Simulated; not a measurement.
# IrPt3: one candidate of a structure search, part 2 of 4

The task: take a trial cell of IrPt3 to zero force and stress.

DFT PBE, scalar-relativistic, plane waves, PAW. The steps go on from the part before.

### Step 3. Coarse relaxation

input.yaml

```yaml
crystal:
  lattice:
    - [4.83659875, 0.0, 0.0]
    - [0.0, 4.83659875, 0.0]
    - [0.0, 0.0, 2.89117426]
  atoms:
    - { symbol: Ir, position: [0.0, 0.0, 0.0] }
    - { symbol: Pt, position: [0.5, 0.0, 0.5] }
    - { symbol: Pt, position: [0.0, 0.5, 0.5] }
    - { symbol: Pt, position: [0.5, 0.5, 0.5] }
basis:
  ecutwfc: 420
kpoints:
  mp_grid: { grid: [4, 4, 6] }
hamiltonian:
  xc: pbe
scf:
  occupations: { method: gaussian, width: 0.1 }
  lower_state_search: "off"
output:
  forces: true
  stress: true
  eigenvalues: true
relax:
  adjacent_minimum: "off"
  f_tol: 0.04
  max_steps: 70
  cell: { stress_tol: 0.4 }
```

The run is started by

```bash
$ dft run input.yaml --threads 1 --pin off --max-ram 2560MiB --backend cpu --events-out ev --progress --plain --runs-dir out
```

What it wrote:

```text
Warning: RAYON_NUM_THREADS=1 ignored (pool sized by the plan → 1); use --threads N
Engine: dft, aarch64-unknown-linux-gnu
Pseudopotentials: kind: paw
Pseudopotential: Ir, paw, valence charge 17, recommended cutoff 420 eV (normal), Ir.paw
Pseudopotential: Pt, paw, valence charge 18, recommended cutoff 420 eV (normal), Pt.paw
Functional definition: PBE
  parameter kappa = 0.804
  parameter beta = 0.06672455060314922
  exchange = pbe_x(kappa = kappa, mu = beta*pi^2/3)
  correlation = pbe_c(beta = beta)
Crystal: 4 atoms, lattice volume = 67.632 Å³
Basis set: ecut = 420 eV, 1349 PW (Γ), exchange–correlation on 72×72×40 points (8 copies of the dense FFT grid, shifted against one another)
Bands: 43, of which v1, the nominal top of the filled ones, is band 36 counted from 1 (35 counted from 0)
Symmetry: 16 space group operations
Space group: P4/mmm (ITA 123), of the structure as read, at distance tolerance 4.1e-5 Å
k-points: 24 of 96
Non-local potential: Ir, projectors of the file, l = 0: 3, l = 1: 2, l = 2: 2, l = 3: 1
Non-local potential: Pt, projectors of the file, l = 0: 3, l = 1: 2, l = 2: 2, l = 3: 1
PAW form: soft (Blöchl's): semilocal exchange-correlation on the pseudo side does not see the compensation charge
PAW one-centre angular grid: Ir, 590 points (default); XC on 64 Gauss nodes
PAW one-centre angular grid: Pt, 590 points (default); XC on 64 Gauss nodes
Initial density: superposition of atomic densities (neutral atoms: chi_scale 0, normalization atom), corrected by the library's trained network
Initial wavefunctions: pseudopotential atomic-orbital guess
Functional: x = pbe(κ = 0.804, μ = 0.2195149727645171), c = pbe(β = 0.06672455060314922)
SCF iter   1: F=—  HF=-49501.674068 eV  |F-HF|=—  |Δ(HF+E_count)|=         —  Δρ=2.77e-2  dr2=1.22e0  ethr=1.77e-3  ⟨swp⟩=5.6  Hψ=3599  notcnv=0  defer=4
preconditioner: auto → Kerker (q_TF=auto, 2.750 Å⁻¹)  [metal: Δε(μ)=0.041 eV  Ē_g=7.580 eV  σ=0.100 eV  W_gap=0.22  n_scr=22 (ndim 8)  ℏωp=28.2 eV  f_vac=0.000  D(μ)=3.17/eV (n_scr^D=38)]
SCF iter   2: F=—  HF=-49501.592001 eV  |F-HF|=—  |Δ(HF+E_count)|=   8.21e-2  Δρ=1.51e-2  dr2=3.88e-1  ethr=1.71e-3  ⟨swp⟩=1.0  Hψ=1224  notcnv=0  defer=5
SCF iter   3: F=—  HF=-49501.553902 eV  |F-HF|=—  |Δ(HF+E_count)|=   3.81e-2  Δρ=4.05e-3  dr2=6.42e-3  ethr=5.47e-4  ⟨swp⟩=1.6  Hψ=1013  notcnv=0  defer=7
SCF iter   4: F=—  HF=-49501.553196 eV  |F-HF|=—  |Δ(HF+E_count)|=   7.07e-4  Δρ=1.89e-3  dr2=6.00e-3  ethr=9.05e-6  ⟨swp⟩=2.5  Hψ=1781  notcnv=0  defer=32
SCF iter   5: F=—  HF=-49501.552815 eV  |F-HF|=—  |Δ(HF+E_count)|=   3.81e-4  Δρ=5.63e-4  dr2=5.83e-4  ethr=8.45e-6  ⟨swp⟩=1.0  Hψ=986  notcnv=0  defer=32
SCF iter   6: F=—  HF=-49501.552771 eV  |F-HF|=—  |Δ(HF+E_count)|=   4.36e-5  Δρ=7.99e-5  dr2=1.31e-5  ethr=8.22e-7  ⟨swp⟩=1.0  Hψ=988  notcnv=0  defer=32
SCF iter   7: F=—  HF=-49501.552739 eV  |F-HF|=—  |Δ(HF+E_count)|=   3.22e-5  Δρ=1.56e-5  dr2=2.15e-7  ethr=1.84e-8  ⟨swp⟩=1.5  Hψ=1041  notcnv=0  defer=34
SCF iter   8: F=—  HF=-49501.552739 eV  |F-HF|=—  |Δ(HF+E_count)|=   3.20e-8  Δρ=8.52e-6  dr2=1.05e-7  ethr=1.41e-10  ⟨swp⟩=7.9  Hψ=3755  notcnv=0
SCF iter   9: F=-49501.552739 eV  HF=-49501.552739 eV  |F-HF|=7.55e-9  |Δ(HF+E_count)|=   5.25e-9  Δρ=2.54e-6  dr2=8.60e-9  ethr=1.41e-10  ⟨swp⟩=3.0  Hψ=2715  notcnv=0
SCF 1 converged in 9 iterations: F = -49501.552739 eV  dr2 = 8.60e-9
relax step   1: F+E_penalty+E_count = -49501.55273895 eV  Δ(F+E_penalty+E_count) = +0.000e0 eV  max|allowed force component| = 2.745e-28 eV/Å  Δτ_max = 0.0000 Å  P = +4.143 GPa  Ω = 67.632 Å³  (9 SCF iters, dr2 threshold 1.00e-7 eV, accepted)
Crystal: 4 atoms, lattice volume = 67.770 Å³
Basis set: ecut = 420 eV, 1341 PW (Γ), exchange–correlation on 72×72×40 points (8 copies of the dense FFT grid, shifted against one another)
Initial density: handed on by an earlier stage of this run
Initial wavefunctions: those handed on with the density
iter 1 solved again at ethr=5.46e-4 eV; its pass at ethr=3.10e-3 eV (dr2=3.87e-1 eV) is discarded
SCF iter   1: F=—  HF=-49502.313463 eV  |F-HF|=—  |Δ(HF+E_count)|=         —  Δρ=1.58e-2  dr2=3.87e-1  ethr=5.46e-4  ⟨swp⟩=1.1  Hψ=4813  notcnv=0
preconditioner: auto → Kerker (q_TF=auto, 2.750 Å⁻¹)  [metal: Δε(μ)=0.041 eV  Ē_g=7.585 eV  σ=0.100 eV  W_gap=0.23  n_scr=22 (ndim 8)  ℏωp=28.2 eV  f_vac=0.000  D(μ)=5.82/eV (n_scr^D=70)]
SCF iter   2: F=—  HF=-49502.297585 eV  |F-HF|=—  |Δ(HF+E_count)|=   1.59e-2  Δρ=6.89e-3  dr2=8.93e-2  ethr=5.45e-4  ⟨swp⟩=1.0  Hψ=1032  notcnv=0
SCF iter   3: F=—  HF=-49502.292502 eV  |F-HF|=—  |Δ(HF+E_count)|=   5.08e-3  Δρ=1.55e-3  dr2=4.44e-3  ethr=1.26e-4  ⟨swp⟩=1.0  Hψ=1032  notcnv=0
SCF iter   4: F=—  HF=-49502.292039 eV  |F-HF|=—  |Δ(HF+E_count)|=   4.63e-4  Δρ=3.87e-4  dr2=1.99e-4  ethr=6.25e-6  ⟨swp⟩=1.0  Hψ=1032  notcnv=0
SCF iter   5: F=—  HF=-49502.291997 eV  |F-HF|=—  |Δ(HF+E_count)|=   4.19e-5  Δρ=9.64e-5  dr2=7.46e-6  ethr=2.80e-7  ⟨swp⟩=2.0  Hψ=1243  notcnv=0
SCF iter   6: F=—  HF=-49502.291997 eV  |F-HF|=—  |Δ(HF+E_count)|=   3.40e-7  Δρ=2.98e-5  dr2=8.32e-7  ethr=1.05e-8  ⟨swp⟩=2.2  Hψ=1379  notcnv=0
SCF iter   7: F=-49502.291997 eV  HF=-49502.291997 eV  |F-HF|=3.51e-9  |Δ(HF+E_count)|=  1.24e-10  Δρ=6.42e-6  dr2=1.78e-8  ethr=5.63e-10  ⟨swp⟩=4.7  Hψ=3249  notcnv=0
SCF 2 converged in 7 iterations: F = -49502.291997 eV  dr2 = 1.78e-8
relax step   2: F+E_penalty+E_count = -49502.29199653 eV  Δ(F+E_penalty+E_count) = -7.393e-1 eV  max|allowed force component| = 2.177e-28 eV/Å  Δτ_max = 0.0000 Å  P = -0.878 GPa  Ω = 67.770 Å³  energy of the carried Pulay correction = -1.891e-4 eV  (7 SCF iters, dr2 threshold 4.00e-7 eV, accepted)
Crystal: 4 atoms, lattice volume = 65.696 Å³
Basis set: ecut = 420 eV, 1317 PW (Γ), exchange–correlation on 72×72×40 points (8 copies of the dense FFT grid, shifted against one another)
iter 1 solved again at ethr=2.43e-5 eV; its pass at ethr=3.10e-3 eV (dr2=1.72e-2 eV) is discarded
SCF iter   1: F=—  HF=-49502.428790 eV  |F-HF|=—  |Δ(HF+E_count)|=         —  Δρ=7.54e-3  dr2=1.67e-2  ethr=2.43e-5  ⟨swp⟩=1.8  Hψ=5030  notcnv=0
preconditioner: auto → Kerker (q_TF=auto, 2.764 Å⁻¹)  [metal: Δε(μ)=0.018 eV  Ē_g=7.770 eV  σ=0.100 eV  W_gap=0.10  n_scr=22 (ndim 8)  ℏωp=28.6 eV  f_vac=0.000  D(μ)=7.86/eV (n_scr^D=118)]
SCF iter   2: F=—  HF=-49502.427302 eV  |F-HF|=—  |Δ(HF+E_count)|=   1.49e-3  Δρ=3.75e-3  dr2=4.58e-3  ethr=2.35e-5  ⟨swp⟩=1.0  Hψ=1032  notcnv=0
SCF iter   3: F=—  HF=-49502.426955 eV  |F-HF|=—  |Δ(HF+E_count)|=   3.47e-4  Δρ=5.41e-4  dr2=1.43e-4  ethr=6.45e-6  ⟨swp⟩=1.9  Hψ=1277  notcnv=0
SCF iter   4: F=—  HF=-49502.426925 eV  |F-HF|=—  |Δ(HF+E_count)|=   2.92e-5  Δρ=1.06e-4  dr2=6.79e-6  ethr=2.02e-7  ⟨swp⟩=2.0  Hψ=1479  notcnv=0
iter 5 did not close the SCF: its close was put off for the readings that it lacked (scf_convergence_deferred on its scf_iter line)
SCF iter   5: F=-49502.426925 eV  HF=-49502.426926 eV  |F-HF|=7.29e-8  |Δ(HF+E_count)|=   2.03e-7  Δρ=2.30e-5  dr2=3.31e-7  ethr=9.56e-9  ⟨swp⟩=2.4  Hψ=1564  notcnv=0
SCF iter   6: F=-49502.426926 eV  HF=-49502.426926 eV  |F-HF|=1.52e-8  |Δ(HF+E_count)|=   6.04e-9  Δρ=7.34e-6  dr2=3.25e-8  ethr=4.67e-10  ⟨swp⟩=2.2  Hψ=3562  notcnv=0
SCF 3 converged in 6 iterations: F = -49502.426926 eV  dr2 = 3.25e-8
relax step   3: F+E_penalty+E_count = -49502.42692553 eV  Δ(F+E_penalty+E_count) = -1.349e-1 eV  max|allowed force component| = 2.209e-29 eV/Å  Δτ_max = 0.0000 Å  P = +6.191 GPa  Ω = 65.696 Å³  energy of the carried Pulay correction = +6.382e-4 eV  (6 SCF iters, dr2 threshold 4.00e-7 eV, accepted)
Crystal: 4 atoms, lattice volume = 67.215 Å³
iter 1 solved again at ethr=7.19e-5 eV; its pass at ethr=3.10e-3 eV (dr2=5.11e-2 eV) is discarded
SCF iter   1: F=—  HF=-49502.463959 eV  |F-HF|=—  |Δ(HF+E_count)|=         —  Δρ=5.40e-3  dr2=5.25e-2  ethr=7.19e-5  ⟨swp⟩=1.2  Hψ=4289  notcnv=0
preconditioner: auto → Kerker (q_TF=auto, 2.753 Å⁻¹)  [metal: Δε(μ)=0.011 eV  Ē_g=7.604 eV  σ=0.100 eV  W_gap=0.06  n_scr=22 (ndim 8)  ℏωp=28.3 eV  f_vac=0.000  D(μ)=7.97/eV (n_scr^D=118)]
SCF iter   2: F=—  HF=-49502.462053 eV  |F-HF|=—  |Δ(HF+E_count)|=   1.91e-3  Δρ=2.40e-3  dr2=1.24e-2  ethr=7.19e-5  ⟨swp⟩=1.0  Hψ=1032  notcnv=0
SCF iter   3: F=—  HF=-49502.461398 eV  |F-HF|=—  |Δ(HF+E_count)|=   6.55e-4  Δρ=6.04e-4  dr2=7.06e-4  ethr=1.75e-5  ⟨swp⟩=1.0  Hψ=1032  notcnv=0
SCF iter   4: F=—  HF=-49502.461336 eV  |F-HF|=—  |Δ(HF+E_count)|=   6.25e-5  Δρ=9.33e-5  dr2=8.58e-6  ethr=9.94e-7  ⟨swp⟩=1.0  Hψ=1032  notcnv=0
SCF iter   5: F=—  HF=-49502.461294 eV  |F-HF|=—  |Δ(HF+E_count)|=   4.15e-5  Δρ=2.78e-5  dr2=8.11e-7  ethr=1.21e-8  ⟨swp⟩=1.3  Hψ=1039  notcnv=0
SCF iter   6: F=-49502.461294 eV  HF=-49502.461294 eV  |F-HF|=9.34e-9  |Δ(HF+E_count)|=   8.85e-9  Δρ=6.72e-6  dr2=2.77e-8  ethr=5.63e-10  ⟨swp⟩=4.6  Hψ=3366  notcnv=0
SCF 4 converged in 6 iterations: F = -49502.461294 eV  dr2 = 2.77e-8
relax step   4: F+E_penalty+E_count = -49502.46129445 eV  Δ(F+E_penalty+E_count) = -3.437e-2 eV  max|allowed force component| = 4.161e-29 eV/Å  Δτ_max = 0.0000 Å  P = +0.466 GPa  Ω = 67.215 Å³  energy of the carried Pulay correction = -3.187e-5 eV  (6 SCF iters, dr2 threshold 4.00e-7 eV, accepted)
Crystal: 4 atoms, lattice volume = 67.352 Å³
iter 1 solved again at ethr=1.12e-6 eV; its pass at ethr=3.10e-3 eV (dr2=7.94e-4 eV) is discarded
SCF iter   1: F=—  HF=-49502.461578 eV  |F-HF|=—  |Δ(HF+E_count)|=         —  Δρ=6.30e-4  dr2=7.98e-4  ethr=1.12e-6  ⟨swp⟩=2.4  Hψ=3709  notcnv=0
preconditioner: auto → Kerker (q_TF=auto, 2.752 Å⁻¹)  [metal: Δε(μ)=0.021 eV  Ē_g=7.564 eV  σ=0.100 eV  W_gap=0.11  n_scr=22 (ndim 8)  ℏωp=28.3 eV  f_vac=0.000  D(μ)=8.01/eV (n_scr^D=118)]
SCF iter   2: F=—  HF=-49502.461550 eV  |F-HF|=—  |Δ(HF+E_count)|=   2.77e-5  Δρ=2.93e-4  dr2=1.93e-4  ethr=1.12e-6  ⟨swp⟩=1.0  Hψ=1032  notcnv=0
SCF iter   3: F=—  HF=-49502.461510 eV  |F-HF|=—  |Δ(HF+E_count)|=   4.00e-5  Δρ=6.98e-5  dr2=1.03e-5  ethr=2.72e-7  ⟨swp⟩=1.0  Hψ=1032  notcnv=0
iter 4 did not close the SCF: its close was put off for the readings that it lacked (scf_convergence_deferred on its scf_iter line)
SCF iter   4: F=-49502.461509 eV  HF=-49502.461509 eV  |F-HF|=8.42e-8  |Δ(HF+E_count)|=   9.17e-7  Δρ=1.24e-5  dr2=1.35e-7  ethr=1.44e-8  ⟨swp⟩=1.0  Hψ=1032  notcnv=0
iter 5 did not close the SCF: its close was put off for the readings that it lacked (scf_convergence_deferred on its scf_iter line)
SCF iter   5: F=-49502.461509 eV  HF=-49502.461509 eV  |F-HF|=5.30e-9  |Δ(HF+E_count)|=   2.20e-8  Δρ=3.41e-6  dr2=9.70e-9  ethr=1.90e-10  ⟨swp⟩=2.0  Hψ=1477  notcnv=0
SCF iter   6: F=-49502.461509 eV  HF=-49502.461509 eV  |F-HF|=8.73e-11  |Δ(HF+E_count)|=  7.79e-10  Δρ=9.50e-7  dr2=5.13e-10  ethr=1.37e-11  ⟨swp⟩=1.0  Hψ=2791  notcnv=0
SCF 5 converged in 6 iterations: F = -49502.461509 eV  dr2 = 5.13e-10
relax step   5: F+E_penalty+E_count = -49502.46150935 eV  Δ(F+E_penalty+E_count) = -2.149e-4 eV  max|allowed force component| = 4.063e-29 eV/Å  Δτ_max = 0.0000 Å  P = +0.021 GPa  Ω = 67.352 Å³  energy of the carried Pulay correction = -9.419e-5 eV  (6 SCF iters, dr2 threshold 4.00e-7 eV, accepted)
Basis set: ecut = 420 eV, 1317 PW (Γ), exchange–correlation on 72×72×36 points (8 copies of the dense FFT grid, shifted against one another)
Initial wavefunctions: pseudopotential atomic-orbital guess (no wavefunctions were taken with the density)
iter 1 solved again at ethr=6.22e-8 eV; its pass at ethr=3.10e-3 eV (dr2=4.42e-5 eV) is discarded
SCF iter   1: F=—  HF=-49502.460988 eV  |F-HF|=—  |Δ(HF+E_count)|=         —  Δρ=3.33e-4  dr2=6.30e-6  ethr=6.22e-8  ⟨swp⟩=3.0  Hψ=5944  notcnv=0
preconditioner: auto → Kerker (q_TF=auto, 2.752 Å⁻¹)  [metal: Δε(μ)=0.022 eV  Ē_g=7.563 eV  σ=0.100 eV  W_gap=0.12  n_scr=22 (ndim 8)  ℏωp=28.3 eV  f_vac=0.000  D(μ)=7.99/eV (n_scr^D=118)]
SCF iter   2: F=—  HF=-49502.461024 eV  |F-HF|=—  |Δ(HF+E_count)|=   3.68e-5  Δρ=1.65e-4  dr2=1.39e-6  ethr=8.87e-9  ⟨swp⟩=1.0  Hψ=1032  notcnv=0
SCF iter   3: F=—  HF=-49502.461060 eV  |F-HF|=—  |Δ(HF+E_count)|=   3.60e-5  Δρ=2.72e-5  dr2=9.95e-8  ethr=1.96e-9  ⟨swp⟩=2.3  Hψ=1492  notcnv=0
SCF iter   4: F=—  HF=-49502.461061 eV  |F-HF|=—  |Δ(HF+E_count)|=   7.26e-7  Δρ=2.25e-6  dr2=3.32e-9  ethr=1.40e-10  ⟨swp⟩=2.2  Hψ=1408  notcnv=0
iter 5 did not close the SCF: its close was put off for the readings that it lacked (scf_convergence_deferred on its scf_iter line)
SCF iter   5: F=-49502.461061 eV  HF=-49502.461061 eV  |F-HF|=1.24e-10  |Δ(HF+E_count)|=  9.46e-11  Δρ=6.46e-7  dr2=3.65e-10  ethr=4.68e-12  ⟨swp⟩=1.1  Hψ=1034  notcnv=0
SCF iter   6: F=-49502.461061 eV  HF=-49502.461061 eV  |F-HF|=3.64e-11  |Δ(HF+E_count)|=  1.75e-10  Δρ=1.29e-7  dr2=3.58e-11  ethr=1.00e-12  ⟨swp⟩=2.0  Hψ=2792  notcnv=0
SCF 6 converged in 6 iterations: F = -49502.461061 eV  dr2 = 3.58e-11
relax step   6: F+E_penalty+E_count = -49502.46106101 eV  Δ(F+E_penalty+E_count) = +4.483e-4 eV  max|allowed force component| = 2.840e-29 eV/Å  Δτ_max = 0.0000 Å  P = +0.022 GPa  Ω = 67.352 Å³  stress off target by 4.57e-2 GPa  SCF on the basis re-selected at this cell (its energy is not comparable with the rows above)  (6 SCF iters)
basis re-selected at this cell: Δ(F+E_penalty+E_count) = +4.483e-4 eV, ΔP = +0.001 GPa vs the last step (what re-selecting the basis moved, of the pressure what is left beyond the Pulay correction that the steps carried, after the strain that the cell walked since its last selection, with what the two solves' SCF thresholds leave and, on support functions, any second-order correction that the steps lacked; it is no measure of the basis error at this ecutwfc). The dense FFT grid was sized anew with the basis: this SCF ran on 36×36×18 points, the steps before it on 36×36×20, so part of this shift can come from that change (see relax.cell in the input reference). This SCF's stress stands 4.57e-2 GPa from its target on what of the cell is left free (relax.cell.stress_tol is 4.00e-1 GPa) and its largest allowed force component is 2.84e-29 eV/Å (relax.f_tol is 4.00e-2 eV/Å): within both
SCF converged after 6 iterations
Free energy (F): -49502.461061 eV
Harris-Foulkes:  -49502.461061 eV  (|F-HF|=3.64e-11)
Internal energy: -49502.421146 eV  (E = F + TS)
E sigma→0 (E₀):  -49502.441104 eV
Entropy (-TS):   -0.039915 eV (-9.979 meV/atom)
Fermi energy:    20.168805 eV
--- Per-component energies (eV) ---
  E_band       = -700.839038
  E_kinetic    = 2533.520571
  E_local      = -6319.940098  (includes V_loc(G=0)·N_el)
  E_nonlocal   = 673.240153
  E_hartree    = 2358.782840
  E_xc         = -1051.091152
  E_vxc        = -1205.489568  (∫ρ·V_xc dr)
  E_paw        = -37586.308264  (= ΣΔE_a)
  E_vpaw       = -1099.736473  (= ΣTr[D̂ρ^β])
  E_aug_tail   = 0.000653  (compensation charges beyond the density's cutoff)
  E_ewald      = -10110.625849
  E_smearing   = -0.039915  (= −TS)
  E_closure    = 0.000000  (closes the sum)
  Σ components = -49502.461061   (vs F -49502.461061, Δ=0.00e0)
--- Forces (eV/Å), atoms counted from 1 ---
  atom   1  Ir     0.00000000    -0.00000000     0.00000000
  atom   2  Pt     0.00000000     0.00000000     0.00000000
  atom   3  Pt     0.00000000    -0.00000000     0.00000000
  atom   4  Pt     0.00000000     0.00000000     0.00000000
  max |Σ_I F_I| component: 8.20e-29 eV/Å
--- Stress (GPa, compression-positive) ---
        0.045704       0.000000       0.000000
        0.000000       0.045704       0.000000
        0.000000       0.000000      -0.025938
  P = ⅓ Tr σ = 0.0218 GPa (0.218 kbar)
--- Band table (eV; the first three rows and the last of 24) ---
  k-point 0: bands = ["-78.1202", "-78.1159", "-77.8937", "-71.7607", "-32.6579", "-32.6579", "-32.3083", "-32.3083", "-32.1167", "-32.1093", "-31.9650", "-31.9650", "-31.8103", "-28.5160", "-28.5160", "-28.5077", "11.1626", "13.6913", "13.7946", "14.0409", "14.1418", "14.2475", "15.3430", "16.4058", "16.9892", "17.8039", "17.8039", "18.2929", "18.4295", "18.4295", "18.7863", "19.5287", "19.5287", "20.6075", "20.6075", "20.6420", "21.2056", "21.2056", "22.0134", "25.0328", "25.0584", "25.0584", "25.3265"]
  k-point 1: bands = ["-78.1148", "-78.1105", "-77.8884", "-71.7529", "-32.6468", "-32.6468", "-32.2972", "-32.2972", "-32.2195", "-32.2113", "-31.9570", "-31.9570", "-31.9117", "-28.6428", "-28.5046", "-28.5046", "11.9103", "14.0466", "14.3221", "14.3532", "14.9477", "15.0266", "16.4099", "16.4099", "16.4850", "16.8827", "17.7041", "17.7041", "17.7638", "18.3796", "18.5714", "18.5714", "18.8451", "20.1289", "20.1289", "20.5490", "21.7874", "22.5018", "22.5018", "24.8415", "25.2921", "27.0821", "27.0821"]
  k-point 2: bands = ["-78.1041", "-78.0998", "-77.8778", "-71.7374", "-32.6245", "-32.6245", "-32.4217", "-32.4118", "-32.2750", "-32.2750", "-32.1111", "-31.9410", "-31.9410", "-28.9070", "-28.4819", "-28.4819", "13.3977", "14.3398", "14.8404", "14.8404", "14.9882", "15.4319", "16.6056", "16.6056", "16.8899", "16.9397", "16.9567", "16.9567", "18.4824", "18.5582", "18.8978", "19.2217", "19.2217", "19.3879", "20.2497", "20.3168", "21.4474", "24.7541", "24.9794", "24.9794", "25.3983", "26.9004", "30.3260"]
  k-point 23: bands = ["-78.0947", "-78.0947", "-77.8764", "-71.7296", "-32.5133", "-32.5133", "-32.3677", "-32.3573", "-32.2744", "-32.2577", "-32.2182", "-32.1947", "-32.1947", "-29.0296", "-28.4675", "-28.4675", "14.4569", "14.5702", "14.5702", "15.0196", "15.1117", "15.9568", "15.9568", "16.5072", "17.0739", "17.0739", "17.2722", "17.3954", "17.7663", "18.5590", "18.5590", "19.5563", "20.9130", "20.9130", "21.1020", "21.7050", "22.2476", "23.4707", "23.4707", "24.7942", "25.6261", "26.2337", "26.2337"]
--- Relaxed structure (5 steps of the walk, 5 accepted, 1 SCFs on fresh bases) ---
  F+E_penalty+E_count = -49502.46106101 eV   max|allowed force component| = 2.840e-29 eV/Å   (the final SCF, on the basis selected at the relaxed cell)
  cell:  # Å, volume = 67.3517 Å³
    - [5.044599159045435, 6.287265154020978e-34, 0.0]
    - [6.287265154020978e-34, 5.044599159045435, 0.0]
    - [0.0, 0.0, 2.6466416371492807]
  atoms:
    - { symbol: Ir, position: [1.1348678327933701e-33, 7.963984791532422e-35, 0.0] }
    - { symbol: Pt, position: [0.5, 3.981992395766211e-35, 0.5] }
    - { symbol: Pt, position: [-1.2941475286240183e-33, 0.5, 0.5] }
    - { symbol: Pt, position: [0.5, 0.5, 0.5] }
```

Run time: 24 s. Hardware: 1 thread of Arm Neoverse V1, shared host; peak memory 0.37 GiB.

Relaxation path:

```
step  energy from step 1 (eV/cell)  largest force component (eV/Å)  pressure (GPa)  volume (Å³)
   1                        0.0000                          0.0000            4.14        67.63
   2                       -0.7393                          0.0000           -0.88        67.77
   3                       -0.8742                          0.0000            6.19        65.70
   4                       -0.9086                          0.0000            0.47        67.22
   5                       -0.9088                          0.0000            0.02        67.35
   6                       -0.9083                          0.0000            0.02        67.35
```

Step 1 is the start. Step 6 repeats the geometry before it on a plane-wave basis chosen anew for that cell, so its energy need not be comparable with the rows above.

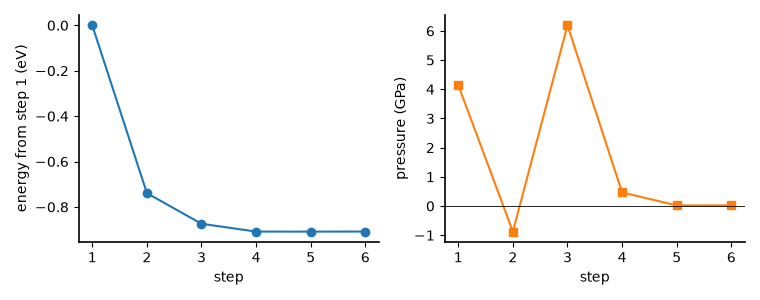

Energy and pressure along the relaxation.

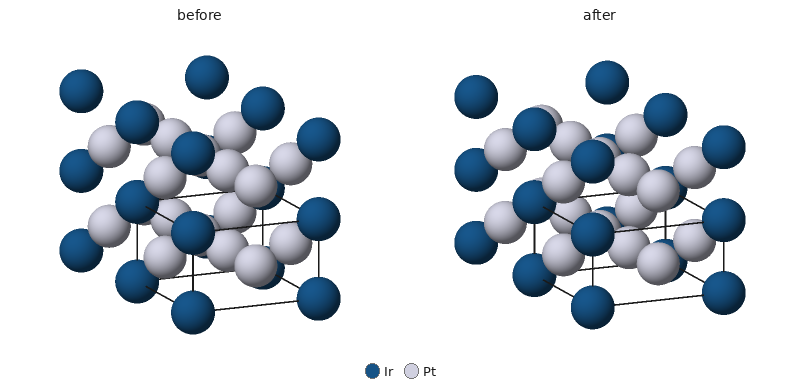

Before and after, at one scale.

|  | before | after | change |
| --- | --- | --- | --- |
| a (Å) | 4.837 | 5.045 | +4.3 % |
| b (Å) | 4.837 | 5.045 | +4.3 % |
| c (Å) | 2.891 | 2.647 | -8.5 % |
| volume (Å³/atom) | 16.91 | 16.84 | -0.4 % |
| shortest distance (Å) | 2.418 | 2.522 | +4.3 % |
| space group (0.01 Å) | P4/mmm | P4/mmm | same |

Forces and stress were held to the start's 16 operations: a distortion of lower symmetry was not tested.

(Part 2 of 4 ends here.)
